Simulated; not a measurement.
# InAs (model cell, started as layered BN type): a soft mode frozen in

Which phase does InAs (model cell, started as layered BN type) fall into along its unstable mode, and how much energy does it gain?

Program: an electronic-structure code. Level of theory: DFT r2SCAN, scalar-relativistic, plane waves, PAW; PAW set soft_1. Results are calculated unless marked as measured.

The structure was built from a prototype and need not be the compound's stable phase.

**1. Set-up**

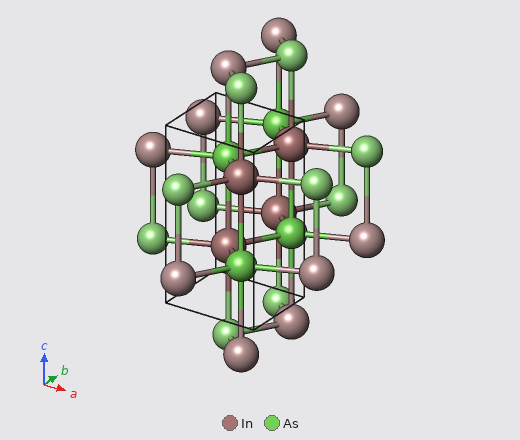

The starting structure, seen slightly off an axis (indium brown, arsenic green). 1×2×1 cells are drawn. Some periodic images of atoms are drawn too.

**2. Response at finite wavevector**

The cell comes from relaxations at this level that are not shown. The mesh has a single point along some directions, so zone-edge points there are not solved. Linear response on a 2×2×1 q mesh gives force constants as far as a supercell of that size would.

The input, input.yaml:

```yaml
crystal:
  lattice:
    - [4.5991165228, 0.0, 0.0]
    - [-2.2995582614, 3.9829517437, 0.0]
    - [0.0, 0.0, 6.0160170848]
  atoms:
    - { symbol: In, position: [0.3333333333, 0.6666666667, 0.25] }
    - { symbol: In, position: [0.6666666667, 0.3333333333, 0.75] }
    - { symbol: As, position: [0.6666666667, 0.3333333333, 0.25] }
    - { symbol: As, position: [0.3333333333, 0.6666666667, 0.75] }
kpoints:
  mp_grid: { grid: [12, 12, 6] }
hamiltonian:
  xc: r2scan
  pseudopotentials: { kind: paw, paw: { folder: soft_1 } }
scf:
  occupations: { method: methfessel_paxton, width: 0.2 }
output:
  eigenvalues: true
phonons:
  method: dfpt
  qmesh: [2, 2, 1]
  temperatures: { t_max: 1000, t_step: 50 }
  qpath:
    path:
      - [[0.0, 0.0, 0.0], [0.5, 0.0, 0.0], [0.33333333, 0.33333333, 0.0], [0.0, 0.0, 0.0], [0.0, 0.0, 0.5], [0.5, 0.0, 0.5], [0.33333333, 0.33333333, 0.5], [0.0, 0.0, 0.5]]
      - [[0.5, 0.0, 0.5], [0.5, 0.0, 0.0]]
      - [[0.33333333, 0.33333333, 0.5], [0.33333333, 0.33333333, 0.0]]
    npoints: 10
```

On the command line:

```console
> dft run input.yaml --threads 4 --pin off --max-ram 10240MiB --backend cpu --events-out ev --progress --plain --runs-dir out
```

Numbers of over 12 decimals in the logs are rounded to 6 here.

The log of the run:

```text
Engine: dft, x86_64-unknown-linux-gnu
Pseudopotentials: kind: paw
Pseudopotential: In, paw, valence charge 13, recommended cutoff 500 eV (meta_gga), soft_1/In.paw
Pseudopotential: As, paw, valence charge 15, recommended cutoff 500 eV (meta_gga), soft_1/As.paw
Functional definition: r2SCAN
  parameter k0 = 0.174
  parameter k1 = 0.065
  parameter a1 = 4.9479
  exchange = r2scan_x(k0 = k0, k1 = k1, a1 = a1)
  correlation = r2scan_c
Crystal: 4 atoms, lattice volume = 110.202 Å³
Basis set: ecut = 500 eV, 2787 PW (Γ), exchange–correlation on 180×180×240 points (125 copies of the dense FFT grid, shifted against one another)
Bands: 34, of which v1, the nominal top of the filled ones, is band 28 counted from 1 (27 counted from 0)
Symmetry: 24 space group operations
k-points: 242 of 864 (irreducible under 2 space group operations, time reversal used)
Non-local potential: In, projectors of the file, l = 0: 2, l = 1: 2, l = 2: 2, l = 3: 1
Non-local potential: As, projectors of the file, l = 0: 2, l = 1: 2, l = 2: 3, l = 3: 1
PAW form: soft (Blöchl's): semilocal exchange-correlation on the pseudo side does not see the compensation charge
PAW frozen core: In, regenerated for the run's functional (the file was generated under x = pbe(κ = 0.804, μ = 0.219515), c = pbe(β = 0.066725))
PAW frozen core: As, regenerated for the run's functional (the file was generated under x = pbe(κ = 0.804, μ = 0.219515), c = pbe(β = 0.066725))
PAW one-centre angular grid: In, 590 points (default); XC on 160 Gauss nodes
PAW one-centre angular grid: As, 590 points (default); XC on 160 Gauss nodes
Initial density: superposition of atomic densities (chi_scale 0.1, normalization cell, long waves kept (reshape's long-wave potential 0.00 eV rms))
Initial wavefunctions: pseudopotential atomic-orbital guess
Functional: x = r2scan, c = r2scan; τ floored in thin density (d = 2e-4 eV/Å³)
iter 1 solved again at ethr=1.57e-3 eV; its pass at ethr=3.10e-3 eV (dr2=8.81e-1 eV) is discarded
SCF iter   1: F=—  HF=-20953.424088 eV  |F-HF|=—  |Δ(HF+E_count)|=         —  Δρ=3.07e-2  dr2=8.84e-1  dr2_τ=1.59e-2  ethr=1.57e-3  ⟨swp⟩=1.0  Hψ=44417  notcnv=0
preconditioner: auto → LDOS  [metal: Δε(μ)=0.045 eV  Ē_g=14.529 eV  σ=0.200 eV  W_gap=0.19  n_scr=22 (ndim 8)  ℏωp=21.2 eV  f_vac=0.058  D(μ)=1.71/eV (n_scr^D=8)  β→1.0]
SCF iter   2: F=—  HF=-20953.415826 eV  |F-HF|=—  |Δ(HF+E_count)|=   8.26e-3  S|Δr|=    0.00e0  Δρ=4.91e-3  dr2=1.39e-2  dr2_τ=1.18e-3  ethr=1.57e-3  ⟨swp⟩=2.4  Hψ=11710  notcnv=0
SCF iter   3: F=—  HF=-20953.422696 eV  |F-HF|=—  |Δ(HF+E_count)|=   6.87e-3  S|Δr|=    0.00e0  Δρ=2.30e-3  dr2=4.81e-3  dr2_τ=5.92e-5  ethr=2.47e-5  ⟨swp⟩=2.0  Hψ=15062  notcnv=0
SCF iter   4: F=—  HF=-20953.419524 eV  |F-HF|=—  |Δ(HF+E_count)|=   3.17e-3  S|Δr|=    0.00e0  Δρ=7.53e-4  dr2=4.77e-4  dr2_τ=4.91e-6  ethr=8.58e-6  ⟨swp⟩=2.0  Hψ=15012  notcnv=0
SCF iter   5: F=—  HF=-20953.419419 eV  |F-HF|=—  |Δ(HF+E_count)|=   1.05e-4  S|Δr|=    0.00e0  Δρ=1.53e-4  dr2=4.12e-5  dr2_τ=4.24e-7  ethr=8.51e-7  ⟨swp⟩=2.0  Hψ=12566  notcnv=0
SCF iter   6: F=—  HF=-20953.419389 eV  |F-HF|=—  |Δ(HF+E_count)|=   2.99e-5  S|Δr|=    0.00e0  Δρ=4.87e-5  dr2=2.97e-6  dr2_τ=2.90e-8  ethr=7.36e-8  ⟨swp⟩=2.0  Hψ=15016  notcnv=0
SCF iter   7: F=—  HF=-20953.419389 eV  |F-HF|=—  |Δ(HF+E_count)|=   3.24e-7  S|Δr|=    0.00e0  Δρ=6.71e-6  dr2=4.03e-8  dr2_τ=9.35e-10  ethr=5.31e-9  ⟨swp⟩=2.0  Hψ=15035  notcnv=0
SCF iter   8: F=—  HF=-20953.419389 eV  |F-HF|=—  |Δ(HF+E_count)|=   4.69e-8  S|Δr|=    0.00e0  Δρ=1.15e-6  dr2=7.60e-10  dr2_τ=4.32e-11  ethr=7.19e-11  ⟨swp⟩=2.0  Hψ=15059  notcnv=0
SCF iter   9: F=—  HF=-20953.419389 eV  |F-HF|=—  |Δ(HF+E_count)|=   2.39e-9  S|Δr|=    0.00e0  Δρ=1.38e-7  dr2=1.19e-11  dr2_τ=5.56e-13  ethr=1.36e-12  ⟨swp⟩=2.0  Hψ=15075  notcnv=0
SCF iter  10: F=-20953.419389 eV  HF=-20953.419389 eV  |F-HF|=7.28e-12  |Δ(HF+E_count)|=  2.91e-11  S|Δr|=    0.00e0  Δρ=1.63e-8  dr2=1.29e-13  dr2_τ=6.27e-15  ethr=1.00e-12  ⟨swp⟩=5.9  Hψ=31617  notcnv=0
the search or the solves at the SCF's close seem to have found levels that the self-consistency loop had missed (the run counts 4). By its estimate they hold under 1e-12 electrons; where the run keeps them, the occupations were computed again with them
SCF 1 converged in 10 iterations: F = -20953.419389 eV  dr2 = 1.29e-13
  greatest PAW one-centre occupation: 0.999 electrons in one spin orbital (limit 2), on the As atom at site 3 (counted from 0), in its partial waves of l = 2
phonons: the bands overlap, so this run is a metal and interpolates without the dipole-dipole term. If the crystal is really an insulator or semiconductor, its LO-TO splitting is missing
DFPT response loops at Γ: preconditioner auto → Kerker (q_TF=auto, 2.437 Å⁻¹) (partly filled bands, converged f_vac=0.117); β = 1.00, the filter's whole step (`scf.mixing.beta` (0.50) is not read by the response loops under this deck's `scf.mixing.preconditioner`; to damp them name `kerker` or `kerker_dos`, under which they read `scf.mixing.beta`, and type it under 1.00, their step now; both keys bind the ground state too); Broyden in place of MSR1
NSCF: frozen V_eff on 76 k-points
NSCF: frozen V_eff on 344 k-points
DFPT response loops at q = (0, -0.5, 0) (fractional): mixed as the last ones told, above
SCF converged after 10 iterations
Stability not checked: this state was not tested for a lower state beside it, because cold or Methfessel-Paxton smearing, or corrected tetrahedra, fill the levels in a way that the test cannot read (fill_not_monotonic; see scf.lower_state_search)
Free energy (F): -20953.419389 eV
Harris-Foulkes:  -20953.419389 eV  (|F-HF|=7.28e-12)
Internal energy: -20953.419601 eV  (E = F + TS)
E sigma→0 (E₀):  -20953.419442 eV
Entropy (-TS):   0.000212 eV (0.053 meV/atom)
Fermi energy:    7.709631 eV
--- Per-component energies (eV) ---
  E_band       = -664.194323
  E_kinetic    = 630.575205
  E_local      = -6912.667845  (includes V_loc(G=0)·N_el)
  E_nonlocal   = -131.116496
  E_hartree    = 3447.220082
  E_xc         = -394.331552
  E_vxc        = -344.270276  (∫ρ·V_xc dr)
  E_paw        = -12521.090303  (= ΣΔE_a)
  E_vpaw       = -822.261695  (= ΣTr[D̂ρ^β])
  E_aug_tail   = -0.000150  (compensation charges beyond the density's cutoff)
  E_vtau       = 21.106777  (kinetic-family band-sum trace: ∫τ·v_τ [+ j·A + Jᵃ·Aᵃ] dr)
  E_ewald      = -5071.024854
  E_core_change = -0.983689  (= ΣΔE_core)
  E_smearing   = 0.000212  (= −TS)
  E_closure    = 0.000000  (closes the sum)
  Σ components = -20953.419389   (vs F -20953.419389, Δ=0.00e0)
--- Band table (eV; the first three rows and the last of 242) ---
  k-point 0: bands = [... 24 lower, 5.6414, 5.6414, 7.2017, 7.2017, 7.5507, 7.9494, 10.9659, 10.9659, ... 2 higher]
  k-point 1: bands = [... 24 lower, 5.7329, 5.8511, 6.5148, 7.0864, 7.0864, 9.1046, 10.9775, 10.9775, ... 2 higher]
  k-point 2: bands = [... 24 lower, 5.9920, 5.9920, 6.7749, 6.7749, 6.8182, 9.7339, 11.1160, 11.1160, ... 2 higher]
  k-point 241: bands = [... 24 lower, 4.5494, 4.5494, 7.6123, 7.6123, 10.6910, 10.6910, 11.3785, 11.3785, ... 2 higher]
--- Phonons (Γ-DFPT): 4 representative perturbations + reference, on 242 of 864 k-points (Σ response iterations 34) ---
  k mesh reduced under 2 symmetry operations, with k and −k counted as one. Each operation leaves every solved perturbation unchanged. A smaller set is not considered because the functional reads the kinetic-energy density
  ASR residual: 1.666e-4 → 0.000e0 eV/Å²; symmetrization residual: 1.204e-4 eV/Å²
  ASR residual per site (eV/Å²): 3.67e-5 3.67e-5 1.67e-4 1.67e-4
  Γ frequencies (cm⁻¹): -120.92 0.00 0.00 0.00 8.77 49.80 49.80 53.93 211.68 211.68 212.67 212.67
--- Phonons (arbitrary-q DFPT): 2 irreducible q on the 2×2×1 mesh ---
  q = [0.0000, 0.0000, 0.0000] (star 1, of the zone-centre solve; hermiticity 3.09e-5, symmetrization 7.82e-10): -120.92 -0.00 -0.00 0.00 8.77 49.80 49.80 53.93 211.68 211.68 212.67 212.67
  q = [0.0000, -0.5000, 0.0000] (star 3, 6 solved perturbations on 172 of 864 k-point pairs; hermiticity 2.69e-5, symmetrization 4.98e-13): -94.95 -58.71 28.09 56.70 59.63 60.02 134.28 139.93 181.58 191.54 199.46 209.39
  sum rule: each row above includes the acoustic sum rule's correction from the zone centre's row sums; it moved no ω² by more than (0.78 cm⁻¹)²
  mesh force constants: q→R imaginary residual 1.62e-17; ASR residual 1.666e-4 → 0.000e0 eV/Å²; symmetrization residual 1.155e-14 eV/Å²
  interpolated dispersion: 93 rows × 12 modes
  density of states and harmonic sums: on the 16×16×10 q-mesh, interpolated from the force constants of a 2×2×1 supercell (no non-analytic term)
  largest difference from the sums on the solved wave vectors: F 1.23e-1 eV, S 1.66e-4 and C_V 4.56e-5 eV/K
  zero-point energy: 0.074758 eV/cell   skipped modes (ω ≤ 0): 361, of them read as no rigid motion or as one in doubt: 358 (1.997e0 modes/cell left out, lowest -120.92 cm⁻¹)   left out of the sums: 1.67e-1 of the cell's modes: C_V's classical limit lies that fraction below 3 k_B per atom; for a crystal, a wire or a layer, F and S can be off by more, and a phonons.interpolated_qmesh denser along its periods is the remedy for the sampling
```

It took 14 min on 4 threads of Intel Xeon Platinum 8375C at 2.90GHz (Ice Lake), shared host; peak memory 5.1 GiB; 54 min of CPU time.

Reading the cycles: dr2 is the Hartree energy of the density residual (eV), the measure of convergence; HF is the Harris–Foulkes estimate of the energy, which meets the free energy F at convergence.

Numbers from this step:

- volume per atom: 27.55 Å³
- gap on the k-mesh: 0 eV
- sum-rule residual before enforcement: 1.67e-4 eV/Å²
- point group: 6/mmm
- highest optical mode at the zone centre (no LO-TO term): 212.7 cm⁻¹
- lowest optical zone-centre mode: -120.9 cm⁻¹
- lowest mode on the q mesh (acoustic modes at Γ apart): -120.9 cm⁻¹
- highest frequency at a solved wavevector (no LO-TO term at Γ): 212.7 cm⁻¹

Frequencies (cm⁻¹) solved at each irreducible wavevector; negative means imaginary. Frequencies by wavevector, by row:

```csv
q in reciprocal lattice units,star,mode 1,mode 2,mode 3,mode 4,mode 10,mode 11,mode 12
0 0 0,1,-120.9,0,0,0,211.7,212.7,212.7
0 -0.5 0,3,-95,-58.7,28.1,56.7,191.5,199.5,209.4
```

Symmetry leaves 2 wavevectors to solve. The lowest mode among them, the acoustic zeros apart, lies at Γ and is imaginary, 120.9i cm⁻¹, so the energy falls along it.

**3. The mode frozen in, largest atomic shift 0 Å**

The mode followed lies at q = (0, -0.5, 0) with frequency 95.0i cm⁻¹, one of the unstable modes though not the softest. At small amplitude the distorted cell has space group no. 58 by a symmetry search on the positions. The undistorted cell that holds it gives the zero of energy on the same k mesh.

System of this step: InAs (model cell, started as layered BN type). It takes space group P6_3/mmc (No. 194, hexagonal). The conventional cell has a = 4.599 Å, b = 4.599 Å, c = 6.016 Å, α = 90.00°, β = 90.00°, γ = 120.00°. Nearest to In lie 5 As at 2.66 to 3.01 Å. As has 5 In at 2.66 to 3.01 Å nearest. Farther neighbours are not listed.

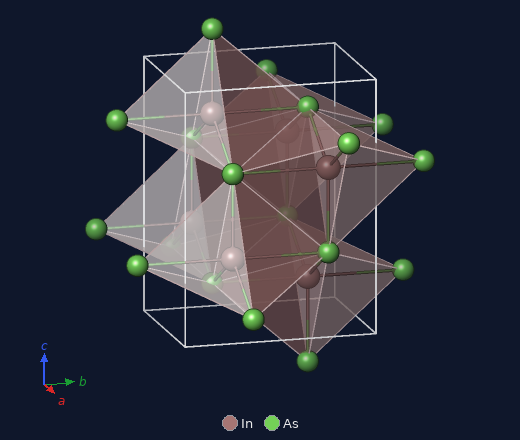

The cell of this step (indium brown, arsenic green). Some periodic images of atoms are drawn too.

The input, input.yaml:

```yaml
crystal:
  lattice:
    - [-4.5991165228, 0.0, 0.0]
    - [0.0, 0.0, -6.0160170848]
    - [0.0, -7.9659034874, 0.0]
  atoms:
    - { symbol: In, position: [0.5, 0.75, 0.1666666667] }
    - { symbol: In, position: [0.0, 0.75, 0.6666666667] }
    - { symbol: In, position: [1.0, 0.25, 0.3333333333] }
    - { symbol: In, position: [0.5, 0.25, 0.8333333333] }
    - { symbol: As, position: [1.0, 0.75, 0.3333333333] }
    - { symbol: As, position: [0.5, 0.75, 0.8333333333] }
    - { symbol: As, position: [0.5, 0.25, 0.1666666667] }
    - { symbol: As, position: [0.0, 0.25, 0.6666666667] }
kpoints:
  mp_grid: { grid: [8, 6, 6] }
hamiltonian:
  xc: r2scan
  pseudopotentials: { kind: paw, paw: { folder: soft_1 } }
scf:
  occupations: { method: methfessel_paxton, width: 0.2 }
output:
  forces: true
  stress: true
  eigenvalues: true
```

The log of the run:

```text
[...]
Crystal: 8 atoms, lattice volume = 220.404 Å³
Basis set: ecut = 500 eV, 5565 PW (Γ), exchange–correlation on 144×180×240 points (64 copies of the dense FFT grid, shifted against one another)
Bands: 68, of which v1, the nominal top of the filled ones, is band 56 counted from 1 (55 counted from 0)
Symmetry: 16 space group operations
[...]
k-points: 80 of 288
[...]
k-point 0: bands = [... 52 lower, 5.9469, 6.3327, 7.2022, 7.2030, 7.5512, 7.7357, 7.9520, 10.1911, ... 8 higher]
  k-point 1: bands = [... 52 lower, 6.2919, 6.3848, 6.6283, 7.1429, 7.7723, 7.8542, 8.4256, 10.1907, ... 8 higher]
  k-point 2: bands = [... 52 lower, 6.5321, 6.6475, 6.9731, 7.4436, 7.5732, 7.8498, 9.3203, 10.1467, ... 8 higher]
  k-point 79: bands = [... 52 lower, 7.1406, 7.1406, 7.1406, 7.1406, 9.5965, 9.5965, 9.5965, 9.5965, ... 8 higher]
[key lines of the parts left out:]
SCF converged after 8 iterations
Free energy (F): -41906.836417 eV
Fermi energy:    7.720319 eV
P = ⅓ Tr σ = -0.0216 GPa (-0.216 kbar)
```

Elapsed: 22 s, on 4 threads; peak memory 1.9 GiB; 86 s of CPU time.

This step gave:

| Item | Value |
| --- | --- |
| pressure | -0.02159 GPa |
| energy from the undistorted cell | 0 meV/atom |

The run ends at a pressure of -0.02 GPa, with forces up to 0.0054 eV/Å.

**4. The mode frozen in, largest atomic shift 0.14 Å**

The atoms are moved along the unstable eigenvector, the largest shift by 0.14 Å, with the cell fixed.

input.yaml, the sections that differ from step 3:

```yaml
crystal:
  lattice:
    - [-4.5991165228, 0.0, 0.0]
    - [0.0, 0.0, -6.0160170848]
    - [0.0, -7.9659034874, 0.0]
  atoms:
    - { symbol: In, position: [0.5, 0.7723652107, 0.1666666667] }
    - { symbol: In, position: [0.0, 0.7276347893, 0.6666666667] }
    - { symbol: In, position: [1.0, 0.2723652107, 0.3333333333] }
    - { symbol: In, position: [0.5, 0.2276347893, 0.8333333333] }
    - { symbol: As, position: [1.0, 0.7267287895, 0.3333333333] }
    - { symbol: As, position: [0.5, 0.7732712105, 0.8333333333] }
    - { symbol: As, position: [0.5, 0.2267287895, 0.1666666667] }
    - { symbol: As, position: [0.0, 0.2732712105, 0.6666666667] }
# kpoints, hamiltonian, scf, output: as in step 3
```

The log of the run:

```text
[...]
Crystal: 8 atoms, lattice volume = 220.404 Å³
Basis set: ecut = 500 eV, 5565 PW (Γ), exchange–correlation on 144×180×240 points (64 copies of the dense FFT grid, shifted against one another)
Bands: 68, of which v1, the nominal top of the filled ones, is band 56 counted from 1 (55 counted from 0)
Symmetry: 8 space group operations
[...]
k-points: 80 of 288
[...]
k-point 0: bands = [... 52 lower, 6.1353, 6.4232, 7.2484, 7.2498, 7.5764, 7.7728, 7.8701, 10.2261, ... 8 higher]
  k-point 1: bands = [... 52 lower, 6.3700, 6.4741, 6.9486, 7.1967, 7.6925, 7.8821, 8.4502, 10.2243, ... 8 higher]
  k-point 2: bands = [... 52 lower, 6.3964, 6.6175, 7.0403, 7.3931, 7.6663, 7.9638, 9.3408, 10.1762, ... 8 higher]
  k-point 79: bands = [... 52 lower, 6.9258, 6.9258, 7.0950, 7.0950, 9.2559, 9.2559, 9.9210, 9.9210, ... 8 higher]
[key lines of the parts left out:]
SCF converged after 8 iterations
Free energy (F): -41906.979963 eV
Fermi energy:    7.665940 eV
P = ⅓ Tr σ = 0.9825 GPa (9.825 kbar)
```

Wall time 23 s (4 threads); peak memory 1.9 GiB.

Numbers from this step:

| Property | Result |
| --- | --- |
| pressure | 0.9825 GPa |
| energy from the undistorted cell | -17.84 meV/atom |

The energy, extrapolated to zero smearing, is -17.84 meV/atom against the undistorted cell.

The run ends at a pressure of 0.98 GPa, with forces up to 0.20 eV/Å.

**5. Energy along the mode, all amplitudes (two of the runs are shown above)**

An imaginary frequency means negative curvature, so the energy should fall and then rise again as anharmonic terms take over.

This step gave:

- depth at the lowest point sampled: 17.84 meV/atom
- largest atomic shift at that point: 0.14 Å

Table of energy from the parent by largest atomic shift:

```csv
largest atomic shift (Å),energy from the parent (meV/atom)
0.000,0
0.040,-2.40
0.080,-8.54
0.140,-17.8
0.220,-4.82
0.320,135
```

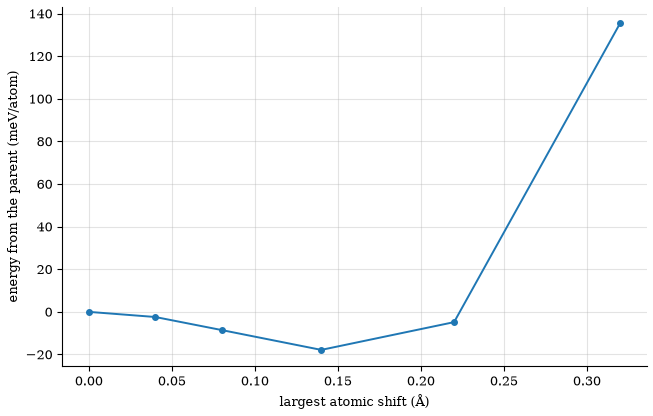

Energy from the parent against largest atomic shift.

Displacement at unit largest shift by atom:

```csv
atom,x (Å),y (Å),z (Å),size
In1,0.00,0.00,-0.96,0.96
In2,0.00,0.00,0.96,0.96
In3,0.00,0.00,-0.96,0.96
In4,0.00,0.00,0.96,0.96
As5,0.00,0.00,1.00,1.00
As6,0.00,0.00,-1.00,1.00
As7,0.00,0.00,1.00,1.00
As8,0.00,0.00,-1.00,1.00
```

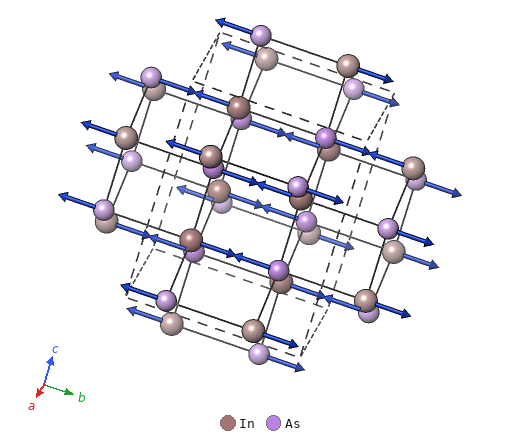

Displacement at unit largest shift as arrows, the longest 1 Å. Some periodic images of atoms are drawn too.

The lowest of the steps tried is at 0.14 Å, 17.8 meV/atom below the parent; the bottom of the well need not coincide with a step.

(Part 1 of 3 ends here.)

[Logs are printed without paths, hosts, clocks, repeated set-up lines and the standing remarks that a program may print on its own settings, such as how far it seeks lower states.]

[Hosts, paths, dates, database ids (printed as entryN), source tags and the programs' standing remarks are cut or masked in the printed files.]
